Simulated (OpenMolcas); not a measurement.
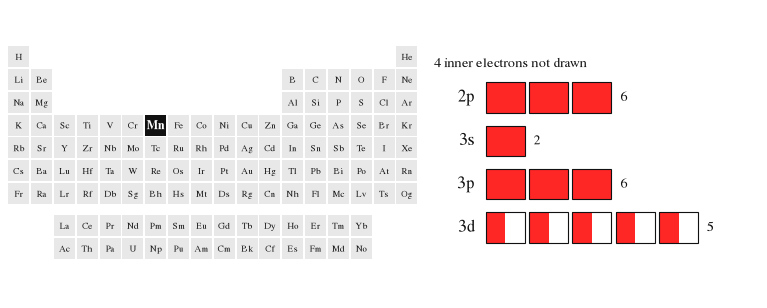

Fig. 1: Left, the place of manganese in the periodic table; right, the outer shells of the leading configuration of the lowest level: a box for each of the 2l + 1 orbitals, shaded by the share of the shell that is filled, with the electron count at the right.

# Run report: Mn²⁺ complex, multiconfigurational calculation (part 1 of 2)

Mn²⁺ with 6 ligands (F; octahedron, 1.958 Å), embedded in LiF by model potentials and point charges, whose field is part of the energies. Computed at this level: state-averaged CASSCF, active space 5 electrons in the shell 3d, basis ANO-RCC-VDZP on the metal and ANO-RCC-VDZP on the ligands, DKH2 scalar Hamiltonian, spin-orbit coupling by RASSI with atomic mean-field integrals (OpenMolcas).

## Input file
```
&GATEWAY
Basis set
Mn.ANO-RCC-VDZP.
Mn1 0.0 0.0 0.0 Angstrom
End of basis
Basis set
F.ANO-RCC-VDZP.
L1 1.958000 0.000000 0.000000 Angstrom
L2 0.000000 1.958000 0.000000 Angstrom
L3 0.000000 0.000000 1.958000 Angstrom
End of basis
Basis set
Li.EMB-AIMP.Seijo.0s.0s.ECP.LiF.
PseudoCharge
* 67 symmetry-unique lattice sites within 7.6 angstrom
End of basis
Basis set
F.EMB-AIMP.Seijo.0s.0s.ECP.LiF.
PseudoCharge
* 55 symmetry-unique lattice sites within 7.6 angstrom
End of basis
Symmetry
XYZ
AngMom=0.0 0.0 0.0
AMFI
RICD
XField
973 Angstrom 0
* Evjen-weighted lattice charges
&SEWARD
&RASSCF
FileOrb=start.orb
Symmetry=1
Spin=6
nActEl=5 0 0
Inactive=18 21
Ras2=5 0
CIRoot=1 1 1
SDav=1
CIMx=300
Iter=150 100
PrWF=0.3
OrbListing=Nothing
MaxOrb=0
LevShft=1.0
>>> COPY $Project.JobIph JOB001
&RASSCF
FileOrb=start.orb
Symmetry=1
Spin=4
nActEl=5 0 0
Inactive=18 21
Ras2=5 0
CIRoot=24 24 1
SDav=24
CIMx=300
Iter=150 100
PrWF=0.3
OrbListing=Nothing
MaxOrb=0
LevShft=1.0
>>> COPY $Project.JobIph JOB002
&RASSCF
FileOrb=start.orb
Symmetry=1
Spin=2
nActEl=5 0 0
Inactive=18 21
Ras2=5 0
CIRoot=75 75 1
SDav=75
CIMx=300
Iter=150 100
PrWF=0.3
OrbListing=Nothing
MaxOrb=0
LevShft=1.0
>>> COPY $Project.JobIph JOB003
&RASSI
NrOfJobIphs=3 1 24 75
1
1 2 3 4 5 6 7 8 9 10 11 12 13 14 15 16 17 18 19 20 21 22 23 24
1 2 3 4 5 6 7 8 9 10 11 12 13 14 15 16 17 18 19 20 21 22 23 24 25 26 27
28 29 30 31 32 33 34 35 36 37 38 39 40 41 42 43 44 45 46 47 48 49 50 51
52 53 54 55 56 57 58 59 60 61 62 63 64 65 66 67 68 69 70 71 72 73 74 75
IphNames
JOB001
JOB002
JOB003
EJob
SpinOrbit
DIPRint=1.0
SOCoupling=1000.0
Subsets=2
Property=9
'ANGMOM' 1 'ANGMOM' 2 'ANGMOM' 3 'MLTPL  1' 1 'MLTPL  1' 2 'MLTPL  1' 3
'AMFI' 1 'AMFI' 2 'AMFI' 3
SOProperty=3
'ANGMOM' 1 'ANGMOM' 2 'ANGMOM' 3
```

The file start.orb holds starting orbitals from an earlier step. A driver script formed the levels outside the program, from RASSI's spin-orbit matrix and the active-space energies, averaged over the components of each term or state.

Hardware: 1 thread of Arm Neoverse V1, 24 GiB of memory available, shared host.

Launched with:
```bash
OMP_NUM_THREADS=1 MOLCAS_MEM=2457 MOLCAS_PROJECT=a pymolcas a.inp > a.log  # once for each step of the input, in one work folder
```

## Output (extracts)
```
--- SEWARD ---
Basis set label: MN.ANO-RCC...5S4P2D1F.

      Electronic valence basis set:
      ------------------
      Associated Effective Charge  25.000000 au
      Associated Actual Charge     25.000000 au
      Nuclear Model: Point charge

      Shell  nPrim  nBasis  Cartesian Spherical Contaminant
         s      21       5        X
         p      15       4        X
         d      10       2                 X
         f       6       1                 X
                  Relativistic Douglas-Kroll-Hess integrals:
                    - DKH order of Hamiltonian: 2
                    - DKH order of Properties : 0
                  Atomic mean-field integrals
--- RASSCF ---
Wave function specifications:
      -----------------------------

      Number of closed shell electrons          78
      Number of electrons in active shells       5
      Max number of holes in RAS1 space          0
      Max nr of electrons in RAS3 space          0
      Number of inactive orbitals               39
      Number of active orbitals                  5
      Number of secondary orbitals              74
      Spin quantum number                      2.5
      State symmetry                             1
Orbital specifications:
      -----------------------

      Symmetry species                           1   2
                                                ag  au
      Frozen orbitals                            0   0
      Inactive orbitals                         18  21
      Active orbitals                            5   0
      RAS1 orbitals                              0   0
      RAS2 orbitals                              5   0
      RAS3 orbitals                              0   0
      Secondary orbitals                        34  40
      Deleted orbitals                           0   0
      Number of basis functions                 57  61
      Number of CSFs                             1
      Number of root(s) required                 1
      Iter CI   SX   CI       RASSCF       Energy    max ROT     max BLB   max BLB  Level Ln srch  Step   QN
          iter iter root      energy       change     param      element    value   shift minimum  type update
 Nr of preliminary CI iterations:   1
      Total energies have been shifted. Add                -1000.00 au
        1   1   10    1  -757.03779231    0.00E+00  -6.91E-02    8  35 2 -3.06E-01*  0.74   0.00    SX    NO
        2   1   10    1  -757.52878568   -4.91E-01* -3.67E-02   21  24 2  7.42E-02*  0.52   0.00    SX    NO
        3   1   10    1  -757.56118528   -3.24E-02* -9.64E-03   21  24 2  3.25E-02*  0.54   0.00    SX    NO
        4   1    9    1  -757.56569927   -4.51E-03*  4.97E-03   21  24 2  1.69E-02*  0.55   0.00    SX    NO
        5   1    8    1  -757.56663224   -9.33E-04* -4.55E-03   21  24 2  8.65E-03*  0.55   1.94    LS   YES
        6   1    8    1  -757.56691876   -2.87E-04* -6.51E-04    5  33 2 -3.19E-03*  0.55   1.03    QN   YES
        7   1    8    1  -757.56695119   -3.24E-05*  4.93E-04   21  56 2 -7.33E-04*  0.55   1.33    QN   YES
        8   1    7    1  -757.56695717   -5.99E-06*  9.29E-05    6  31 1 -1.72E-04*  0.55   1.01    QN   YES
        9   1    6    1  -757.56695735   -1.81E-07*  1.97E-05    4  32 2  1.29E-04*  0.55   1.15    QN   YES
       10   1    5    1  -757.56695739   -3.59E-08* -4.83E-06    4  22 2 -1.45E-05   0.55   1.19    QN   YES
       11   1    4    1  -757.56695739   -1.72E-09   1.68E-06    4  32 2 -6.55E-06   0.55   1.23    QN   YES
      Convergence after 11 iterations
       12   1    4    1  -757.56695739   -8.84E-11   1.68E-06    6  34 2 -1.91E-06   0.55   1.23    QN   YES
      Natural orbitals and occupation numbers for root  1
      sym 1:   1.000000   1.000000   1.000000   1.000000   1.000000
::    RASSCF root number  1 Total energy:  -1757.56695739
--- RASSCF ---
Wave function specifications:
      -----------------------------

      Number of closed shell electrons          78
      Number of electrons in active shells       5
      Max number of holes in RAS1 space          0
      Max nr of electrons in RAS3 space          0
      Number of inactive orbitals               39
      Number of active orbitals                  5
      Number of secondary orbitals              74
      Spin quantum number                      1.5
      State symmetry                             1
Orbital specifications:
      -----------------------

      Symmetry species                           1   2
                                                ag  au
      Frozen orbitals                            0   0
      Inactive orbitals                         18  21
      Active orbitals                            5   0
      RAS1 orbitals                              0   0
      RAS2 orbitals                              5   0
      RAS3 orbitals                              0   0
      Secondary orbitals                        34  40
      Deleted orbitals                           0   0
      Number of basis functions                 57  61
      Number of CSFs                            24
      Number of root(s) required                24
      Iter CI   SX   CI       RASSCF       Energy    max ROT     max BLB   max BLB  Level Ln srch  Step   QN
          iter iter root      energy       change     param      element    value   shift minimum  type update
 Nr of preliminary CI iterations:   1
      Total energies have been shifted. Add                -1000.00 au
        1   1   10    0  -757.38553619    0.00E+00  -1.16E-02   23  29 1 -2.36E-02*  0.53   0.00    SX    NO
        2   1    9    0  -757.38730838   -1.77E-03*  6.03E-03    7  34 2 -1.70E-02*  0.51   0.00    SX    NO
        3   1    9    0  -757.38755321   -2.45E-04*  2.02E-03   20  26 1 -3.71E-03*  0.52   0.00    SX    NO
        4   1    8    0  -757.38759037   -3.72E-05* -9.74E-04    7  34 2 -3.02E-03*  0.51   0.00    SX    NO
        5   1    8    0  -757.38759670   -6.33E-06*  3.01E-04    9  32 2  7.53E-04*  0.51   0.83    QN   YES
        6   1    7    0  -757.38759807   -1.36E-06*  1.10E-04   20  26 1 -1.35E-04*  0.51   1.27    QN   YES
        7   1    6    0  -757.38759814   -7.64E-08* -1.11E-05   10  24 1  2.92E-05   0.51   1.25    QN   YES
        8   1    5    0  -757.38759815   -4.38E-09  -8.72E-06   10  24 1  1.41E-05   0.51   2.50    QN   YES
      Convergence after  8 iterations
        9   1    5    0  -757.38759815   -1.23E-09  -8.72E-06   10  24 1  1.73E-06   0.51   2.50    QN   YES
      Natural orbitals and occupation numbers for root  1
      sym 1:   0.999983   1.951814   1.000017   1.000000   0.048186
      Natural orbitals and occupation numbers for root  2
      sym 1:   1.951813   0.999957   0.048187   1.000000   1.000043
      Natural orbitals and occupation numbers for root  3
      sym 1:   1.000000   0.999954   0.048187   1.951813   1.000046
::    RASSCF root number  1 Total energy:  -1757.47168132
::    RASSCF root number  2 Total energy:  -1757.47168132
::    RASSCF root number  3 Total energy:  -1757.47168132
::    RASSCF root number  4 Total energy:  -1757.44489189
::    RASSCF root number  5 Total energy:  -1757.44489189
::    RASSCF root number  6 Total energy:  -1757.44489189
::    RASSCF root number  7 Total energy:  -1757.42556843
::    RASSCF root number  8 Total energy:  -1757.42556843
::    RASSCF root number  9 Total energy:  -1757.42545010
::    RASSCF root number 10 Total energy:  -1757.40658700
::    RASSCF root number 11 Total energy:  -1757.40658700
::    RASSCF root number 12 Total energy:  -1757.40658700
::    RASSCF root number 13 Total energy:  -1757.39015379
::    RASSCF root number 14 Total energy:  -1757.39015379
::    RASSCF root number 15 Total energy:  -1757.36752743
::    RASSCF root number 16 Total energy:  -1757.36752743
::    RASSCF root number 17 Total energy:  -1757.36752743
::    RASSCF root number 18 Total energy:  -1757.32493995
::    RASSCF root number 19 Total energy:  -1757.32128328
::    RASSCF root number 20 Total energy:  -1757.32128328
::    RASSCF root number 21 Total energy:  -1757.32128328
::    RASSCF root number 22 Total energy:  -1757.29486944
::    RASSCF root number 23 Total energy:  -1757.29486943
::    RASSCF root number 24 Total energy:  -1757.29486943
--- RASSCF ---
Wave function specifications:
      -----------------------------

      Number of closed shell electrons          78
      Number of electrons in active shells       5
      Max number of holes in RAS1 space          0
      Max nr of electrons in RAS3 space          0
      Number of inactive orbitals               39
      Number of active orbitals                  5
      Number of secondary orbitals              74
      Spin quantum number                      0.5
      State symmetry                             1
Orbital specifications:
      -----------------------

      Symmetry species                           1   2
                                                ag  au
      Frozen orbitals                            0   0
      Inactive orbitals                         18  21
      Active orbitals                            5   0
      RAS1 orbitals                              0   0
      RAS2 orbitals                              5   0
      RAS3 orbitals                              0   0
      Secondary orbitals                        34  40
      Deleted orbitals                           0   0
      Number of basis functions                 57  61
      Number of CSFs                            75
      Number of root(s) required                75
      Iter CI   SX   CI       RASSCF       Energy    max ROT     max BLB   max BLB  Level Ln srch  Step   QN
          iter iter root      energy       change     param      element    value   shift minimum  type update
 Nr of preliminary CI iterations:   1
      Total energies have been shifted. Add                -1000.00 au
        1   1   10    0  -757.28124980    0.00E+00  -6.71E-03   21  27 1 -1.38E-02*  0.50   0.00    SX    NO
        2   1    9    0  -757.28192337   -6.74E-04* -3.34E-03    8  34 2 -9.94E-03*  0.49   0.00    SX    NO
        3   1    9    0  -757.28202199   -9.86E-05*  1.27E-03   22  28 1 -2.29E-03*  0.50   0.00    SX    NO
        4   1    8    0  -757.28203797   -1.60E-05*  5.82E-04    8  34 2 -1.91E-03*  0.50   0.00    SX    NO
        5   1    8    0  -757.28204084   -2.87E-06*  2.02E-04    7  32 2  5.50E-04*  0.50   0.82    QN   YES
        6   1    7    0  -757.28204150   -6.56E-07* -6.96E-05   22  28 1 -8.89E-05   0.50   1.30    QN   YES
        7   1    5    0  -757.28204153   -3.42E-08*  5.41E-06   19  22 2  1.35E-05   0.50   1.19    QN   YES
        8   1    5    0  -757.28204153   -1.20E-09   3.73E-06   20  24 2  6.23E-06   0.50   2.50    QN   YES
      Convergence after  8 iterations
        9   1    5    0  -757.28204153   -3.54E-10   3.73E-06   10  24 1  1.20E-06   0.50   2.50    QN   YES
      Natural orbitals and occupation numbers for root  1
      sym 1:   1.894459   1.894516   0.116157   1.065885   0.028983
      Natural orbitals and occupation numbers for root  2
      sym 1:   1.894596   1.065718   0.116018   1.894658   0.029009
      Natural orbitals and occupation numbers for root  3
      sym 1:   1.065888   1.894512   0.028982   1.894458   0.116160
::    RASSCF root number  1 Total energy:  -1757.44817581
::    RASSCF root number  2 Total energy:  -1757.44817581
::    RASSCF root number  3 Total energy:  -1757.44817581
::    RASSCF root number  4 Total energy:  -1757.40856318
::    RASSCF root number  5 Total energy:  -1757.40581311
::    RASSCF root number  6 Total energy:  -1757.40581311
::    RASSCF root number  7 Total energy:  -1757.40581311
::    RASSCF root number  8 Total energy:  -1757.39893336
::    RASSCF root number  9 Total energy:  -1757.39893336
::    RASSCF root number 10 Total energy:  -1757.39893336
::    RASSCF root number 11 Total energy:  -1757.38998466
::    RASSCF root number 12 Total energy:  -1757.38998466
::    RASSCF root number 13 Total energy:  -1757.36727427
::    RASSCF root number 14 Total energy:  -1757.36220477
::    RASSCF root number 15 Total energy:  -1757.36220477
::    RASSCF root number 16 Total energy:  -1757.36220477
::    RASSCF root number 17 Total energy:  -1757.35935421
::    RASSCF root number 18 Total energy:  -1757.35935421
::    RASSCF root number 19 Total energy:  -1757.35667617
::    RASSCF root number 20 Total energy:  -1757.35667617
::    RASSCF root number 21 Total energy:  -1757.35667617
::    RASSCF root number 22 Total energy:  -1757.34037531
::    RASSCF root number 23 Total energy:  -1757.34037531
::    RASSCF root number 24 Total energy:  -1757.34037531
::    RASSCF root number 25 Total energy:  -1757.32888241
::    RASSCF root number 26 Total energy:  -1757.32363228
::    RASSCF root number 27 Total energy:  -1757.32363228
::    RASSCF root number 28 Total energy:  -1757.32363228
::    RASSCF root number 29 Total energy:  -1757.32177416
::    RASSCF root number 30 Total energy:  -1757.32177416
```

(Continued in part 2.) Outcome of the run: converged.

The OpenMolcas run behind this (19 atoms in its input) took 44 s on one thread of Arm Neoverse V1. The machine was shared, so the time is rough.
